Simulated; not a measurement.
# 2H-MoS2 on NbN(111): work function and capacitance, part 5 of 6

Wanted: Δφ, ε and EOT of 2H-MoS2 on NbN(111).

Plane-wave DFT, PBE-D3(BJ), built-in PAW.

So far, work function, upper face (eV): step 2 (the bare metal) 4.77; step 3 (10 atoms, units 1) 4.74; step 10 (13 atoms, units 2) 4.80.

**12. Single point, 13 atoms, units 2, field -0.1 V/Å**

Input file input.yaml:

```yaml
crystal:
  lattice:
    - [3.18, 0.0, 0.0]
    - [-1.59, 2.753960784, 0.0]
    - [0.0, 0.0, 38.0835507972]
  atoms:
    - { symbol: Nb, position: [0.6666666667, 0.3333333333, 0.2363225018] }
    - { symbol: "N", position: [0.0, 0.0, 0.2689628201] }
    - { symbol: Nb, position: [0.3333333333, 0.6666666667, 0.3016031384] }
    - { symbol: "N", position: [0.6666666667, 0.3333333333, 0.3349733286] }
    - { symbol: Nb, position: [0.0, 0.0, 0.3691699384] }
    - { symbol: "N", position: [0.3333333333, 0.6666666667, 0.4012633772] }
    - { symbol: Nb, position: [0.6666666667, 0.3333333333, 0.4290136313] }
    - { symbol: S, position: [0.6666666667, 0.3333333333, 0.4940378802] }
    - { symbol: Mo, position: [0.3333333333, 0.6666666667, 0.5358619464] }
    - { symbol: S, position: [0.6666666667, 0.3333333333, 0.5765052637] }
    - { symbol: S, position: [0.3333333333, 0.6666666667, 0.6529583925] }
    - { symbol: Mo, position: [0.6666666667, 0.3333333333, 0.6938326205] }
    - { symbol: S, position: [0.3333333333, 0.6666666667, 0.7347470784] }
kpoints:
  mp_grid: { grid: [12, 12, 1] }
hamiltonian:
  xc: pbe
  dispersion: d3bj
scf:
  occupations: { method: fermi_dirac, width: 0.1 }
  convergence: { dr2_threshold: 1.0e-10 }
efield:
  axis: 3
  dipole_correction: true
  ramp_position: 0.97
  ramp_width: 0.06
  amplitude: -0.1
output:
  write_potential: true
  write_density: true
  volumetric_format: npy
```

Command:

```sh
$ dft run input.yaml --threads 4 --pin off --max-ram 8192MiB --backend cpu --events-out ev --progress --plain --runs-dir out
```

Numbers of over 12 decimals in the logs are rounded to 6 here.

Log:

```text
[...]
Crystal: 13 atoms, lattice volume = 333.520 Å³
Basis set: ecut = 420 eV, 6559 PW (Γ)
Bands: 73, of which v1, the nominal top of the filled ones, is band 60 counted from 1 (59 counted from 0)
Symmetry: 6 space group operations
[...]
k-points: 19 of 144 (time reversal used)
[...]
k-point 0: bands = [... 56 lower, 5.8392, 5.8392, 5.8634, 5.9816, 6.1282, 6.8122, 6.8122, 7.0085, ... 9 higher]
  k-point 1: bands = [... 56 lower, 5.5453, 5.8034, 5.8611, 5.9337, 6.2223, 6.7947, 6.8994, 7.0227, ... 9 higher]
  k-point 2: bands = [... 56 lower, 5.3931, 5.4359, 5.6286, 6.2399, 6.4172, 6.7882, 7.0408, 7.2691, ... 9 higher]
  k-point 18: bands = [... 56 lower, 5.6200, 5.7380, 5.8893, 6.8806, 6.9841, 7.0872, 7.1064, 7.1514, ... 9 higher]
[key lines of the parts left out:]
SCF converged after 19 iterations
Free energy (F): -32896.436492 eV
Fermi energy:    6.669888 eV
Dipole field:    D = -0.056227 V/Å  (p = -0.103636 e·Å, saw-weighted, corrected)
```

Run time: 18 s. Hardware: 4 threads of Intel Xeon 6975P-C (Granite Rapids), shared host; peak memory 1.2 GiB.

The dipole is -0.104 e·Å.

**13. Response with the atoms held, 13 atoms, units 2**

This step: plane-wave DFT, PBE-D3(BJ), built-in PAW; a film on a metal in a field, atoms held.

This step gave:

```
equivalent conductor thickness p/(ε₀AE) : 21.34 Å
distance between the outer atoms        : 18.98 Å
vacuum-equivalent thickness             : -0.2596 Å
film thickness                          : 11.64 Å
```

Local field over the applied field, running mean. From the potentials at -0.1 and 0.1 V/Å; running mean over 2.486 and then 6.263 Å. The local field over applied field by z:

```csv
z (Å),local field over applied field
6,0.645
8,0.327
10,0.0610
12,-0.00312
14,1.4e-4
16,0.00509
18,0.0112
20,0.0506
22,0.103
24,0.112
26,0.158
28,0.360
30,0.661
32,0.917
```

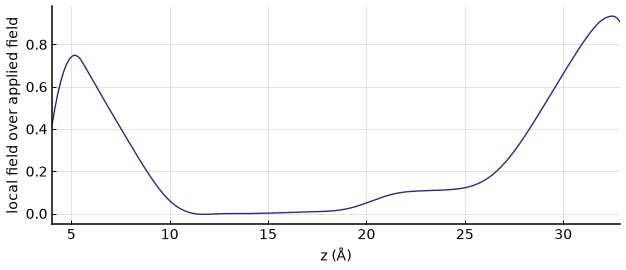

Local field over applied field against z.

The induced electron density oscillates, so the rows of the table below give means over windows of 2.5 Å about each position, cut where the curve ends. Its maxima inside the range that stand out by 2 % of the span (Å: e/Å³ per V/Å): 7.6: 0.00384, 9.1: -1.8e-4, 10.3: 2.5e-4, 11.5: 9.0e-5, 16.7: 1.4e-4, 19.0: 1.8e-4, 19.9: 2.5e-4, 21.0: 3.9e-4, 24.1: 0.00164, 26.9: 4.9e-4, 28.1: -8.7e-4. Its minima: 8.6: -0.00158, 9.4: -5.2e-4, 11.0: -8.0e-5, 14.0: -7.5e-5, 17.6: -2.0e-4, 19.5: 8.0e-6, 20.4: -7.4e-4, 22.8: -0.00167, 26.3: -4.0e-4, 27.8: -0.00107, 29.0: -0.00362.

Electrons, planar mean, per unit field. The induced electron density by z; means over each step:

```csv
z (Å),induced electron density (e/Å³ per V/Å)
5.0,3.5e-4
7.5,0.00199
10.0,-9.2e-5
12.5,2.0e-6
15.0,-1.2e-5
17.5,-4.8e-5
20.0,2.8e-5
22.5,-6.4e-4
25.0,5.8e-4
27.5,-6.7e-4
30.0,-0.00144
32.5,-1.9e-5
```

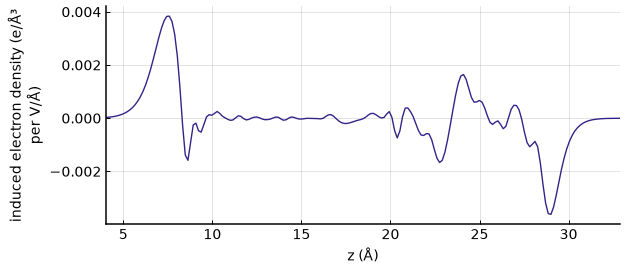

Induced electron density against z.

From the metal's top layer to the film's top atom it is 11.6 Å, gap included. Seen from far outside, the potential is that of a bare conductor whose surface lies 0.26 Å over the top atom: the vacuum-equivalent thickness, -0.26 Å.

**14. Relaxing in the field, 13 atoms, units 2, field 0.1 V/Å**

This step: plane-wave DFT, PBE-D3(BJ), built-in PAW.

The same pair of relaxations in the field for this thickness.

input.yaml: that of step 12 with these lines changed.

```diff
@@ -32,3 +32,7 @@
   ramp_width: 0.06
-  amplitude: -0.1
+  amplitude: 0.1
+relax:
+  f_tol: 0.001
+  max_steps: 60
+  constraints: [{ sites: [0, 1, 2] }]
 output:
```

Log:

```text
[...]
Crystal: 13 atoms, lattice volume = 333.520 Å³
Basis set: ecut = 420 eV, 6559 PW (Γ), exchange–correlation on 48×48×512 points (8 copies of the dense FFT grid, shifted against one another)
Bands: 73, of which v1, the nominal top of the filled ones, is band 60 counted from 1 (59 counted from 0)
Symmetry: 6 space group operations
[...]
- { symbol: N, position: [0.333333, 0.666667, 0.401260] }
    - { symbol: Nb, position: [0.666667, 0.333333, 0.429015] }
    - { symbol: S, position: [0.666667, 0.333333, 0.494049] }
    - { symbol: Mo, position: [0.333333, 0.666667, 0.535860] }
    - { symbol: S, position: [0.666667, 0.333333, 0.576512] }
    - { symbol: S, position: [0.333333, 0.666667, 0.653029] }
    - { symbol: Mo, position: [0.666667, 0.333333, 0.693895] }
    - { symbol: S, position: [0.333333, 0.666667, 0.734817] }
[key lines of the parts left out:]
SCF converged after 8 iterations
Free energy (F): -32896.436444 eV
Fermi energy:    6.518862 eV
Dipole field:    D = 0.055901 V/Å  (p = 0.103035 e·Å, saw-weighted, corrected)
```

It took 45 s on 4 threads; peak memory 1.1 GiB.

No atom moved by 0.005 Å in the relaxation.

The relaxation took 5 steps and lowered the energy by 6.0e-6 eV; the largest force on the free atoms ends at 3.2e-4 eV/Å.

The dipole is 0.103 e·Å.

**15. Field on, atoms free, 13 atoms, units 2, field -0.1 V/Å**

The opposite sign, again from the field-free geometry; the difference of the two cancels what relaxes without a field.

input.yaml: that of step 14 with these lines changed.

```diff
@@ -32,3 +32,3 @@
   ramp_width: 0.06
-  amplitude: 0.1
+  amplitude: -0.1
 relax:
```

Log:

```text
[...]
Crystal: 13 atoms, lattice volume = 333.520 Å³
Basis set: ecut = 420 eV, 6559 PW (Γ), exchange–correlation on 48×48×512 points (8 copies of the dense FFT grid, shifted against one another)
Bands: 73, of which v1, the nominal top of the filled ones, is band 60 counted from 1 (59 counted from 0)
Symmetry: 6 space group operations
[...]
- { symbol: N, position: [0.333333, 0.666667, 0.401254] }
    - { symbol: Nb, position: [0.666667, 0.333333, 0.429013] }
    - { symbol: S, position: [0.666667, 0.333333, 0.494033] }
    - { symbol: Mo, position: [0.333333, 0.666667, 0.535873] }
    - { symbol: S, position: [0.666667, 0.333333, 0.576511] }
    - { symbol: S, position: [0.333333, 0.666667, 0.653028] }
    - { symbol: Mo, position: [0.666667, 0.333333, 0.693913] }
    - { symbol: S, position: [0.333333, 0.666667, 0.734822] }
[key lines of the parts left out:]
SCF converged after 8 iterations
Free energy (F): -32896.436500 eV
Fermi energy:    6.669104 eV
Dipole field:    D = -0.056271 V/Å  (p = -0.103716 e·Å, saw-weighted, corrected)
```

The job ended after 42 s (4 threads; peak memory 1.1 GiB).

Hardly anything moved in the relaxation; the energy changed by under 0.2 meV an atom.

The relaxation took 5 steps and lowered the energy by 6.3e-6 eV; the largest force on the free atoms ends at 4.2e-4 eV/Å.

The dipole is -0.104 e·Å.

**16. Response with the atoms relaxed, 13 atoms, units 2**

This step: plane-wave DFT, PBE-D3(BJ), built-in PAW; a film on a metal in a field, atoms relaxed.

Numbers from this step:

```yaml
equivalent_conductor_thickness_p_eps_0ae: 21.36 Å
vacuum_equivalent_thickness: -0.2750 Å
film_thickness: 11.65 Å
```

Local field over the applied field, running mean. From the potentials at -0.1 and 0.1 V/Å; running mean over 2.486 and then 6.263 Å. Local field over applied field against z:

```csv
z (Å),local field over applied field
6,0.645
8,0.327
10,0.0637
12,-0.00548
14,7.6e-4
16,-0.00341
18,0.0134
20,0.0492
22,0.100
24,0.114
26,0.158
28,0.364
30,0.660
32,0.916
```

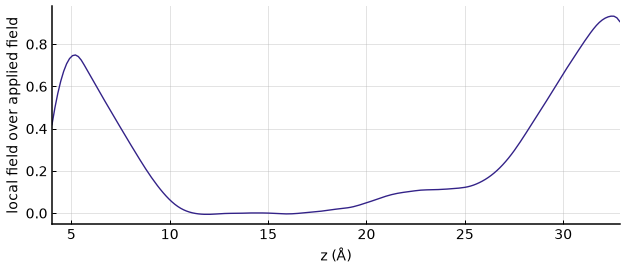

Local field over applied field against z.

From the metal's top layer to the film's top atom it is 11.6 Å, gap included. Seen from far outside, the potential is that of a bare conductor whose surface lies 0.28 Å over the top atom: the vacuum-equivalent thickness, -0.28 Å.

**17. Film on the metal, relaxed, 16 atoms, units 3**

This step: plane-wave DFT, PBE-D3(BJ), built-in PAW.

System of this step: 3 units of 2H-MoS2 on NbN(111). The cell holds 16 atoms: 4 Nb, 3 N, 6 S and 3 Mo. Its edges and angles: a = 3.180 Å, b = 3.180 Å, c = 44.346 Å, α = 90.0°, β = 90.0°, γ = 120.0°. Regions: metal, 7 atoms (4 Nb and 3 N); film, 9 atoms (6 S and 3 Mo). Vacuum lies along c.

The next thickness, treated alike, to see whether the work function has settled and what the added layers screen.

Input file input.yaml:

```yaml
crystal:
  lattice:
    - [3.18, 0.0, 0.0]
    - [-1.59, 2.753960784, 0.0]
    - [0.0, 0.0, 44.3461485352]
  atoms:
    - { symbol: Nb, position: [0.66666667, 0.33333333, 0.2029488534] }
    - { symbol: "N", position: [0.0, 0.0, 0.2309796805] }
    - { symbol: Nb, position: [0.33333333, 0.66666667, 0.2590105076] }
    - { symbol: "N", position: [0.66666667, 0.33333333, 0.2870413346] }
    - { symbol: Nb, position: [0.0, 0.0, 0.3150721617] }
    - { symbol: "N", position: [0.33333333, 0.66666667, 0.3431029887] }
    - { symbol: Nb, position: [0.66666667, 0.33333333, 0.3711338158] }
    - { symbol: S, position: [0.66666667, 0.33333333, 0.4410384209] }
    - { symbol: Mo, position: [0.33333334, 0.66666666, 0.4778240025] }
    - { symbol: S, position: [0.66666667, 0.33333333, 0.5146095842] }
    - { symbol: S, position: [0.33333334, 0.66666666, 0.582259202] }
    - { symbol: Mo, position: [0.66666667, 0.33333333, 0.6190447837] }
    - { symbol: S, position: [0.33333334, 0.66666666, 0.6558303654] }
    - { symbol: S, position: [0.66666667, 0.33333333, 0.7234799832] }
    - { symbol: Mo, position: [0.33333334, 0.66666666, 0.7602655649] }
    - { symbol: S, position: [0.66666667, 0.33333333, 0.7970511466] }
kpoints:
  mp_grid: { grid: [12, 12, 1] }
hamiltonian:
  xc: pbe
  dispersion: d3bj
scf:
  occupations: { method: fermi_dirac, width: 0.1 }
  convergence: { dr2_threshold: 1.0e-09 }
efield:
  axis: 3
  dipole_correction: true
  ramp_position: 0.97
  ramp_width: 0.06
relax:
  f_tol: 0.005
  max_steps: 90
  constraints: [{ sites: [0, 1, 2] }]
output:
  write_potential: true
  write_density: true
  volumetric_format: npy
```

Log:

```text
[...]
Crystal: 16 atoms, lattice volume = 388.366 Å³
Basis set: ecut = 420 eV, 7625 PW (Γ), exchange–correlation on 48×48×600 points (8 copies of the dense FFT grid, shifted against one another)
Bands: 89, of which v1, the nominal top of the filled ones, is band 73 counted from 1 (72 counted from 0)
Symmetry: 6 space group operations
[...]
- { symbol: S, position: [0.666667, 0.333333, 0.495084] }
    - { symbol: S, position: [0.333333, 0.666667, 0.560646] }
    - { symbol: Mo, position: [0.666667, 0.333333, 0.595728] }
    - { symbol: S, position: [0.333333, 0.666667, 0.630811] }
    - { symbol: S, position: [0.666667, 0.333333, 0.696676] }
    - { symbol: Mo, position: [0.333333, 0.666667, 0.731775] }
    - { symbol: S, position: [0.666667, 0.333333, 0.766911] }
[key lines of the parts left out:]
SCF converged after 11 iterations
Free energy (F): -39660.472634 eV
Fermi energy:    7.211310 eV
Dipole field:    D = -0.000621 V/Å  (p = -0.001334 e·Å, saw-weighted, corrected)
Work function:   Φ+ = 4.8188 eV   Φ− = 4.7912 eV
```

Run time: 4.8 min. Hardware: 4 threads; peak memory 1.5 GiB.

Relaxation path:

```csv
step,energy less that of the first step (eV),largest force component (eV/Å)
1,0.0000,1.2530
2,-0.4342,0.6625
3,-0.6866,0.4683
4,-0.8293,0.4879
5,-0.9053,0.4425
6,-0.9444,0.0961
7,-0.9699,0.0501
8,-0.9922,0.0314
9,-1.0072,0.0217
10,-1.0159,0.0208
11,-1.0161,0.0305
12,-1.0162,0.0306
13,-1.0168,0.0251
14,-1.0169,0.0097
15,-1.0169,0.0061
16,-1.0169,0.0010
```

Forces are held to the 6 operations that the run works with; a distortion that breaks them can't arise in this run.

The atoms that moved most (Å):

```csv
atom,dx,dy,dz,length
S16,0.000,0.000,-1.337,1.337
Mo15,0.000,0.000,-1.263,1.263
S14,0.000,0.000,-1.189,1.189
S13,0.000,0.000,-1.109,1.109
Mo12,0.000,0.000,-1.034,1.034
S11,0.000,0.000,-0.958,0.958
S10,0.000,0.000,-0.866,0.866
Mo9,0.000,0.000,-0.782,0.782
```

Running mean over 2.486 and then 6.263 Å of the planar mean; the ramp of the sawtooth is left out. The electron's electrostatic potential energy less the Fermi level by z:

```csv
z (Å),electron's electrostatic potential energy less the Fermi level (eV)
5,3.59
10,-10.0
15,-12.1
20,-7.90
25,-6.71
30,-6.88
35,-2.29
40,4.82
```

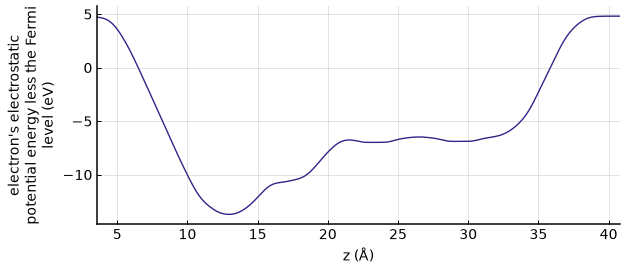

Electron's electrostatic potential energy less the Fermi level against z.

The relaxation took 16 steps and lowered the energy by 1.0 eV; the largest force on the free atoms ends at 9.8e-4 eV/Å.

The work function is now 4.82 eV, +0.05 eV from the bare metal.

**18. Single point, 16 atoms, units 3, field 0.1 V/Å**

Input file input.yaml:

```yaml
crystal:
  lattice:
    - [3.18, 0.0, 0.0]
    - [-1.59, 2.753960784, 0.0]
    - [0.0, 0.0, 44.3461485352]
  atoms:
    - { symbol: Nb, position: [0.6666666667, 0.3333333333, 0.2029488534] }
    - { symbol: "N", position: [0.0, 0.0, 0.2309796805] }
    - { symbol: Nb, position: [0.3333333333, 0.6666666667, 0.2590105076] }
    - { symbol: "N", position: [0.6666666667, 0.3333333333, 0.2876680958] }
    - { symbol: Nb, position: [0.0, 0.0, 0.3170357202] }
    - { symbol: "N", position: [0.3333333333, 0.6666666667, 0.3445936769] }
    - { symbol: Nb, position: [0.6666666667, 0.3333333333, 0.3684277843] }
    - { symbol: S, position: [0.6666666667, 0.3333333333, 0.4242679557] }
    - { symbol: Mo, position: [0.3333333333, 0.6666666667, 0.4601808854] }
    - { symbol: S, position: [0.6666666667, 0.3333333333, 0.4950835576] }
    - { symbol: S, position: [0.3333333333, 0.6666666667, 0.5606455925] }
    - { symbol: Mo, position: [0.6666666667, 0.3333333333, 0.5957278669] }
    - { symbol: S, position: [0.3333333333, 0.6666666667, 0.6308114307] }
    - { symbol: S, position: [0.6666666667, 0.3333333333, 0.6966756877] }
    - { symbol: Mo, position: [0.3333333333, 0.6666666667, 0.7317747552] }
    - { symbol: S, position: [0.6666666667, 0.3333333333, 0.7669110713] }
kpoints:
  mp_grid: { grid: [12, 12, 1] }
hamiltonian:
  xc: pbe
  dispersion: d3bj
scf:
  occupations: { method: fermi_dirac, width: 0.1 }
  convergence: { dr2_threshold: 1.0e-10 }
efield:
  axis: 3
  dipole_correction: true
  ramp_position: 0.97
  ramp_width: 0.06
  amplitude: 0.1
output:
  write_potential: true
  write_density: true
  volumetric_format: npy
```

Log:

```text
[...]
Crystal: 16 atoms, lattice volume = 388.366 Å³
Basis set: ecut = 420 eV, 7625 PW (Γ)
Bands: 89, of which v1, the nominal top of the filled ones, is band 73 counted from 1 (72 counted from 0)
Symmetry: 6 space group operations
[...]
k-points: 19 of 144 (time reversal used)
[...]
k-point 0: bands = [... 69 lower, 6.2803, 6.2803, 6.3495, 6.5609, 6.7248, 7.2533, 7.2533, 7.4478, ... 12 higher]
  k-point 1: bands = [... 69 lower, 6.2281, 6.2792, 6.3749, 6.5204, 6.6542, 7.2353, 7.3408, 7.4624, ... 12 higher]
  k-point 2: bands = [... 69 lower, 5.8765, 5.9715, 6.0737, 6.6813, 6.8411, 7.2320, 7.4827, 7.7089, ... 12 higher]
  k-point 18: bands = [... 69 lower, 6.1080, 6.1795, 6.3303, 7.3232, 7.4266, 7.5293, 7.5994, 7.6799, ... 12 higher]
[key lines of the parts left out:]
SCF converged after 26 iterations
Free energy (F): -39660.479016 eV
Fermi energy:    7.110139 eV
Dipole field:    D = 0.059624 V/Å  (p = 0.127968 e·Å, saw-weighted, corrected)
```

Elapsed: 32 s, on 4 threads; peak memory 1.5 GiB.

The dipole is 0.128 e·Å.

**19. Single point, 16 atoms, units 3, field -0.1 V/Å**

input.yaml: that of step 18 with these lines changed.

```diff
@@ -35,3 +35,3 @@
   ramp_width: 0.06
-  amplitude: 0.1
+  amplitude: -0.1
 output:
```

Log:

```text
[...]
Crystal: 16 atoms, lattice volume = 388.366 Å³
Basis set: ecut = 420 eV, 7625 PW (Γ)
Bands: 89, of which v1, the nominal top of the filled ones, is band 73 counted from 1 (72 counted from 0)
Symmetry: 6 space group operations
[...]
k-points: 19 of 144 (time reversal used)
[...]
k-point 0: bands = [... 69 lower, 6.4723, 6.4723, 6.4966, 6.7347, 6.7953, 7.4453, 7.4453, 7.6413, ... 12 higher]
  k-point 1: bands = [... 69 lower, 6.3086, 6.4628, 6.5668, 6.5769, 6.8555, 7.4280, 7.5327, 7.6560, ... 12 higher]
  k-point 2: bands = [... 69 lower, 6.0270, 6.0691, 6.2627, 6.8731, 7.0504, 7.4222, 7.6742, 7.9031, ... 12 higher]
  k-point 18: bands = [... 69 lower, 6.2534, 6.3712, 6.5227, 7.5138, 7.6177, 7.7155, 7.7211, 7.7609, ... 12 higher]
[key lines of the parts left out:]
SCF converged after 24 iterations
Free energy (F): -39660.479318 eV
Fermi energy:    7.303014 eV
Dipole field:    D = -0.061333 V/Å  (p = -0.131635 e·Å, saw-weighted, corrected)
```

Elapsed: 31 s, on 4 threads; peak memory 1.5 GiB.

The dipole is -0.132 e·Å.

**20. Response with the atoms held, 16 atoms, units 3**

This step: plane-wave DFT, PBE-D3(BJ), built-in PAW; a film on a metal in a field, atoms held.

Local field over the applied field, running mean. From the potentials at -0.1 and 0.1 V/Å; running mean over 2.486 and then 6.263 Å. Local field over applied field against z:

```csv
z (Å),local field over applied field
5.0,0.703
7.5,0.405
10.0,0.0611
12.5,-9.6e-4
15.0,0.00147
17.5,0.00703
20.0,0.0388
22.5,0.0816
25.0,0.0914
27.5,0.115
30.0,0.118
32.5,0.192
35.0,0.504
37.5,0.868
```

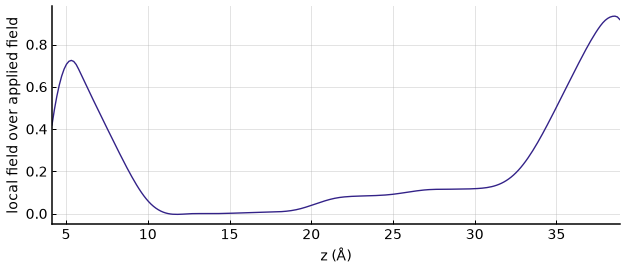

Local field over applied field, plotted against z.

From the metal's top layer to the film's top atom it is 17.7 Å, gap included. Seen from far outside, the potential is that of a bare conductor whose surface lies 0.29 Å under the top atom: the vacuum-equivalent thickness, 0.29 Å.

**21. Relaxing in the field, 16 atoms, units 3, field 0.1 V/Å**

This step: plane-wave DFT, PBE-D3(BJ), built-in PAW.

The same pair of relaxations in the field for this thickness.

input.yaml: that of step 19 with these lines changed.

```diff
@@ -35,3 +35,7 @@
   ramp_width: 0.06
-  amplitude: -0.1
+  amplitude: 0.1
+relax:
+  f_tol: 0.001
+  max_steps: 60
+  constraints: [{ sites: [0, 1, 2] }]
 output:
```

Log:

```text
[...]
Crystal: 16 atoms, lattice volume = 388.366 Å³
Basis set: ecut = 420 eV, 7625 PW (Γ), exchange–correlation on 48×48×600 points (8 copies of the dense FFT grid, shifted against one another)
Bands: 89, of which v1, the nominal top of the filled ones, is band 73 counted from 1 (72 counted from 0)
Symmetry: 6 space group operations
[...]
- { symbol: Mo, position: [0.333333, 0.666667, 0.460181] }
    - { symbol: S, position: [0.666667, 0.333333, 0.495089] }
    - { symbol: S, position: [0.333333, 0.666667, 0.560656] }
    - { symbol: Mo, position: [0.666667, 0.333333, 0.595731] }
    - { symbol: S, position: [0.333333, 0.666667, 0.630820] }
    - { symbol: S, position: [0.666667, 0.333333, 0.696680] }
    - { symbol: Mo, position: [0.333333, 0.666667, 0.731771] }
    - { symbol: S, position: [0.666667, 0.333333, 0.766913] }
[key lines of the parts left out:]
SCF converged after 9 iterations
Free energy (F): -39660.478974 eV
Fermi energy:    7.110957 eV
Dipole field:    D = 0.059668 V/Å  (p = 0.128062 e·Å, saw-weighted, corrected)
```

Wall time 57 s (4 threads); peak memory 1.4 GiB.

The relaxation took 3 steps and lowered the energy by 4.4e-6 eV; the largest force on the free atoms ends at 4.8e-4 eV/Å.

The dipole is 0.128 e·Å.

(Continued in part 6 of 6.)

[Logs are printed without paths, hosts, clocks, repeated set-up lines and the standing remarks that a program may print on its own settings, such as how far it seeks lower states.]

[Hosts, paths, dates, database ids (printed as entryN), source tags and the programs' standing remarks are cut or masked in the printed files.]

[Maps of the electrostatic potential energy from the program leave out the sawtooth potential of an applied field or a dipole correction, so their vacuum need not be flat; planar profiles and work functions include it.]
